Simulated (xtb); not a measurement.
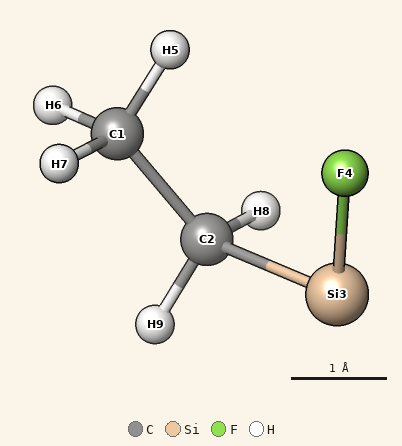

Figure 1. The structure (ball-and-stick view, seen at a tilt; atoms are numbered from 1 in the order of the input).

**C2H5FSi: property calculation**

System: C2H5FSi.
Method: GFN2-xTB, ALPB solvent thf (xtb 6.7.1).

The geometry comes from this level: PBE0-D4/def2-TZVP.

### Output
```
* xtb version 6.7.1
   ID    Z sym.   atoms
    1    6 C      1, 2
    2   14 Si     3
    3    9 F      4
    4    1 H      5-9

           -------------------------------------------------
          |                Calculation Setup                |
           -------------------------------------------------

          program call               : xtb in.coord --gfn2 --alpb thf --fod --json --dipole -I xtb.inp -P 1
          coordinate file            : in.coord
          omp threads                :                     1

           -------------------------------------------------
          |                 G F N 2 - x T B                 |
           -------------------------------------------------

      * Hamiltonian:
        H0-scaling (s, p, d)           1.850000    2.230000    2.230000
        zeta-weighting                 0.500000
      * Dispersion:
        s8                             2.700000
        a1                             0.520000
        a2                             5.000000
        s9                             5.000000
      * Repulsion:
        kExp                           1.500000    1.000000
        rExp                           1.000000
      * Coulomb:
        alpha                          2.000000
        third order                    shell-resolved
        anisotropic                    true
        a3                             3.000000
        a5                             4.000000
        cn-shift                       1.200000
        cn-exp                         4.000000
        max-rad                        5.000000

      * Solvation model:               ALPB
        Solvent                        thf
        Parameter file                 internal GFN2-xTB/ALPB
        Dielectric constant                7.6000E+00
        Reference state                gsolv [1 M gas/solution]
        Free energy shift                  5.3248E-03 Eh       3.3414E+00 kcal/mol
        Temperature                        2.9815E+02 K
        Density                            8.8300E-01 kg/L
        Solvent mass                       7.2106E+01 g/mol
        Interaction kernel             P16
        Born radius scaling (c1)           1.7311E+00
        Born radii integrator          GBOBC
        Born offset                        0.0000E+00 a0       0.0000E+00 AA
        H-bond correction              true
        Ion screening                  false
        Surface tension                    1.0000E-05 Eh       1.5569E+01 dyn/cm
        Grid points                               230 per atom

          ...................................................
          :                      SETUP                      :
          :.................................................:
          :  # basis functions                  27          :
          :  # atomic orbitals                  26          :
          :  # shells                           14          :
          :  # electrons                        24          :
          :  max. iterations                   250          :
          :  Hamiltonian                  GFN2-xTB          :
          :  restarted?                      false          :
          :  GBSA solvation                   true          :
          :  PC potential                    false          :
          :  electronic temp.         5000.0000000     K    :
          :  accuracy                    1.0000000          :
          :  -> integral cutoff          0.2500000E+02      :
          :  -> integral neglect         0.1000000E-07      :
          :  -> SCF convergence          0.1000000E-05 Eh   :
          :  -> wf. convergence          0.1000000E-03 e    :
          :  Broyden damping             0.4000000          :
          :  net charge                          0          :
          :  unpaired electrons                  0          :
          ...................................................

 iter      E             dE          RMSdq      gap      omega  full diag
   1    -13.4038493 -0.134038E+02  0.591E+00    2.32       0.0  T
   2    -13.4086767 -0.482744E-02  0.414E+00    2.57       1.0  T
   3    -13.4043514  0.432529E-02  0.175E+00    2.29       1.0  T
   4    -13.4118646 -0.751313E-02  0.894E-01    2.52       1.0  T
   5    -13.4121017 -0.237156E-03  0.204E-01    2.62       1.0  T
   6    -13.4121458 -0.440897E-04  0.118E-01    2.62       1.0  T
   7    -13.4121445  0.137393E-05  0.716E-02    2.62       1.0  T
   8    -13.4121468 -0.233736E-05  0.166E-02    2.63       2.0  T
   9    -13.4121473 -0.483826E-06  0.683E-03    2.62       4.9  T
  10    -13.4121474 -0.870233E-07  0.126E-03    2.62      26.4  T
  11    -13.4121474  0.114109E-07  0.172E-03    2.62      19.4  T
  12    -13.4121474 -0.124076E-07  0.281E-04    2.62     118.5  T
  13    -13.4121474 -0.320021E-09  0.354E-05    2.62     942.8  T

   *** convergence criteria satisfied after 13 iterations ***

         #    Occupation            Energy/Eh            Energy/eV
      -------------------------------------------------------------
         1        2.0000           -0.8234546             -22.4073
       ...           ...                  ...                  ...
         6        2.0000           -0.4993820             -13.5889
         7        2.0000           -0.4930912             -13.4177
         8        2.0000           -0.4803686             -13.0715
         9        2.0000           -0.4708776             -12.8132
        10        1.9998           -0.4358264             -11.8594
        11        1.9997           -0.4339596             -11.8086
        12        1.9089           -0.3415519              -9.2941 (HOMO)
        13        0.0907           -0.2451347              -6.6705 (LUMO)
        14        0.0009           -0.1713536              -4.6628
        15        0.0000           -0.1159807              -3.1560
        16        0.0000           -0.0374742              -1.0197
        17                          0.0011824               0.0322
       ...                                ...                  ...
        26                          0.7871039              21.4182
      -------------------------------------------------------------
                  HL-Gap            0.0964172 Eh            2.6236 eV
             Fermi-level           -0.2933747 Eh           -7.9831 eV

 SCC (total)                   0 d,  0 h,  0 min,  0.003 sec
 SCC setup                      ...        0 min,  0.000 sec (  5.079%)
 Dispersion                     ...        0 min,  0.000 sec (  0.795%)
 classical contributions        ...        0 min,  0.000 sec (  0.196%)
 integral evaluation            ...        0 min,  0.000 sec ( 15.194%)
 iterations                     ...        0 min,  0.002 sec ( 51.374%)
 molecular gradient             ...        0 min,  0.001 sec ( 25.880%)
 printout                       ...        0 min,  0.000 sec (  1.256%)

         :::::::::::::::::::::::::::::::::::::::::::::::::::::
         ::                     SUMMARY                     ::
         :::::::::::::::::::::::::::::::::::::::::::::::::::::
         :: total energy             -13.294471986286 Eh    ::
         :: total w/o Gsasa/hb       -13.294091349002 Eh    ::
         :: gradient norm              0.031942696913 Eh/a0 ::
         :: HOMO-LUMO gap              2.623644304560 eV    ::
         ::.................................................::
         :: SCC energy               -13.412145991729 Eh    ::
         :: -> isotropic ES            0.018595787168 Eh    ::
         :: -> anisotropic ES         -0.000315647589 Eh    ::
         :: -> anisotropic XC         -0.002025954867 Eh    ::
         :: -> dispersion             -0.004490748199 Eh    ::
         :: -> Gsolv                  -0.002148337407 Eh    ::
         ::    -> Gelec               -0.001767700123 Eh    ::
         ::    -> Gsasa               -0.005636532507 Eh    ::
         ::    -> Ghb                 -0.000068920221 Eh    ::
         ::    -> Gshift               0.005324815444 Eh    ::
         :: repulsion energy           0.117674005443 Eh    ::
         :: add. restraining           0.000000000000 Eh    ::
         :: total charge              -0.000000000510 e     ::
         :::::::::::::::::::::::::::::::::::::::::::::::::::::

           -------------------------------------------------
          |                Property Printout                |
           -------------------------------------------------

    * Orbital Energies and Occupations

         #    Occupation            Energy/Eh            Energy/eV
      -------------------------------------------------------------
         1        2.0000           -0.8234546             -22.4073
         2        2.0000           -0.6348379             -17.2748
         3        2.0000           -0.5894968             -16.0410
         4        2.0000           -0.5473691             -14.8947
         5        2.0000           -0.5017397             -13.6530
         6        2.0000           -0.4993820             -13.5889
         7        2.0000           -0.4930912             -13.4177
         8        2.0000           -0.4803686             -13.0715
         9        2.0000           -0.4708776             -12.8132
        10        1.9998           -0.4358264             -11.8594
        11        1.9997           -0.4339596             -11.8086
        12        1.9089           -0.3415519              -9.2941 (HOMO)
        13        0.0907           -0.2451347              -6.6705 (LUMO)
        14        0.0009           -0.1713536              -4.6628
        15        0.0000           -0.1159807              -3.1560
        16        0.0000           -0.0374742              -1.0197
        17                          0.0011824               0.0322
        18                          0.0148897               0.4052
        19                          0.1420377               3.8650
        20                          0.1540541               4.1920
        21                          0.1739356               4.7330
        22                          0.1991020               5.4178
        23                          0.2478575               6.7445
       ...                                ...                  ...
        26                          0.7871039              21.4182
      -------------------------------------------------------------
                  HL-Gap            0.0964172 Eh            2.6236 eV
             Fermi-level           -0.2933747 Eh           -7.9831 eV

     #   Z          covCN         q      C6AA      α(0)
     1   6 C        3.753    -0.089    22.249     6.726
     2   6 C        3.697    -0.140    23.373     6.915
     3  14 Si       1.586     0.438   184.861    28.939
     4   9 F        0.705    -0.302    12.351     4.150
     5   1 H        0.924     0.033     2.540     2.493
     6   1 H        0.924     0.020     2.734     2.586
     7   1 H        0.924     0.023     2.688     2.564
     8   1 H        0.923     0.008     2.915     2.670
     9   1 H        0.923     0.007     2.941     2.682

 Mol. C6AA /au·bohr⁶  :       1176.392170
 Mol. C8AA /au·bohr⁸  :      42316.067665
 Mol. α(0) /au        :         59.724922

NFOD :     0.1833

 Loewdin FODpop      n(s)   n(p)   n(d)
     1C     0.0021   0.000  0.002  0.000
     2C     0.0231   0.003  0.020  0.000
     3Si    0.1480   0.008  0.133  0.006
     4F     0.0066   0.000  0.007  0.000
     5H     0.0001   0.000  0.000  0.000
     6H     0.0015   0.001  0.000  0.000
     7H     0.0001   0.000  0.000  0.000
     8H     0.0012   0.001  0.000  0.000
     9H     0.0005   0.000  0.000  0.000

Wiberg/Mayer (AO) data.
largest (>0.10) Wiberg bond orders for each atom

 ---------------------------------------------------------------------------
     #   Z sym  total        # sym  WBO       # sym  WBO       # sym  WBO
 ---------------------------------------------------------------------------
     1   6 C    3.993 --     2 C    1.022     7 H    0.989     5 H    0.988
                             6 H    0.984
     2   6 C    3.924 --     1 C    1.022     9 H    0.985     8 H    0.972
                             3 Si   0.912
     3  14 Si   2.064 --     4 F    1.113     2 C    0.912
     4   9 F    1.150 --     3 Si   1.113
     5   1 H    0.999 --     1 C    0.988
     6   1 H    0.997 --     1 C    0.984
     7   1 H    0.999 --     1 C    0.989
     8   1 H    0.998 --     2 C    0.972
     9   1 H    0.999 --     2 C    0.985
 ---------------------------------------------------------------------------

Topologies differ in total number of bonds
Writing topology from bond orders to xtbtopo.mol

molecular dipole:
                 x           y           z       tot (Debye)
 q only:        0.442      -0.403       0.738
   full:       -0.150       0.238       0.562       1.597
molecular quadrupole (traceless):
                xx          xy          yy          xz          yz          zz
 q only:        1.908      -2.317       2.095       2.412      -4.178      -4.003
  q+dip:        1.675       2.109      -0.092       1.204      -2.642      -1.583
   full:        2.051       3.422       0.002       0.258      -2.062      -2.053

 cube_pthr     :   0.050
 cube_step     :   0.400
 cube_boundoffset     :   3.000
 non-zero P (%):   0.529   nmat:       2
 Grid Boundaries (x y z) :
   5.2553881297344951        5.8500849411525486        5.9551537136814447
  -5.0546992152998049       -6.1409137917316343       -5.8413922009792945
 Total # of points       23400
 writing fod.cub
 N    (numint) :  0.125
cpu  time for cube

           -------------------------------------------------
          | TOTAL ENERGY              -13.294471986286 Eh   |
          | GRADIENT NORM               0.031942696913 Eh/α |
          | HOMO-LUMO GAP               2.623644304560 eV   |
           -------------------------------------------------

------------------------------------------------------------------------
------------------------------------------------------------------------
 total:
 *  cpu-time:     0 d,  0 h,  0 min,  0.023 sec
 * ratio c/w:     0.980 speedup
 SCF:
 *  cpu-time:     0 d,  0 h,  0 min,  0.003 sec
 * ratio c/w:     1.000 speedup
```

### File fod
```
0.00214813
    0.02313030
    0.14797593
    0.00664243
    0.00012483
    0.00148428
    0.00014373
    0.00119044
    0.00047270
```

### Standard error
```
normal termination of xtb
```

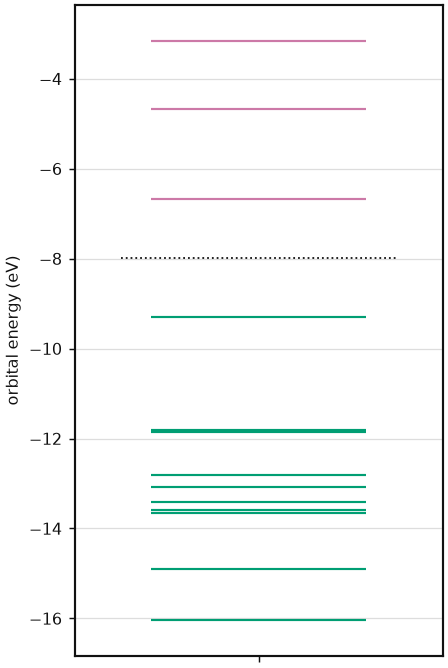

Figure 2. Orbital energies near the frontier; the dotted line parts filled from empty levels, and levels within 0.02 eV of each other stand side by side. Highest filled −9.29 eV, lowest empty −6.67 eV, 2.62 eV apart.

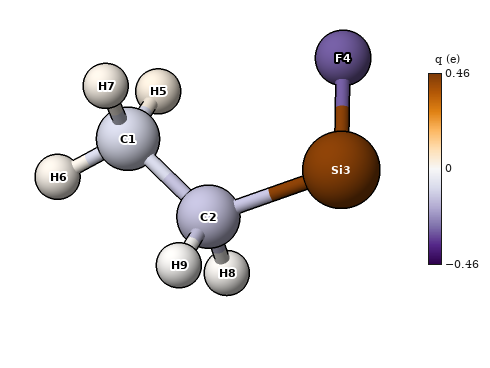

Figure 3. Mulliken charges, as the colour of each atom (ball-and-stick view, seen at a tilt; atoms are numbered from 1 in the order of the input). By element: C −0.14 to −0.09, Si +0.44, F −0.30 and H +0.01 to +0.03 e.

This output came from the following input.

### Input file (in.coord)
```
$coord angs
    -0.3848000     0.8082000    -0.2982000  C
     0.0907000    -0.2491000     0.6902000  C
     1.1935000    -1.6621000     0.0864000  Si
     0.8861000    -1.6021000    -1.5036000  F
    -0.8789000     0.3515000    -1.1574000  H
    -1.0873000     1.5082000     0.1611000  H
     0.4533000     1.3925000    -0.6853000  H
    -0.7691000    -0.7913000     1.1260000  H
     0.5850000     0.1977000     1.5638000  H
$end
```

### File xtb.inp
```
$chrg 0
$spin 0
$end
```

Run as:
```bash
xtb in.coord --gfn2 --alpb thf --fod --json --dipole -I xtb.inp -P 1 > out.txt
```

### Summary

| quantity | value |
| --- | --- |
| outcome | converged |
| electrons treated | 24 |
| total energy | −13.294472 hartree |
| dispersion energy | −0.004491 hartree |
| solvation energy | −0.002148 hartree |
| basis functions | 27 |
| HOMO | −9.29 eV |
| LUMO | −6.67 eV |
| dipole moment | 1.60 D |
| hardware | 1 thread of Intel Xeon (Granite Rapids), 64 GiB of memory available, shared host |
| peak memory | 0.068 GiB |
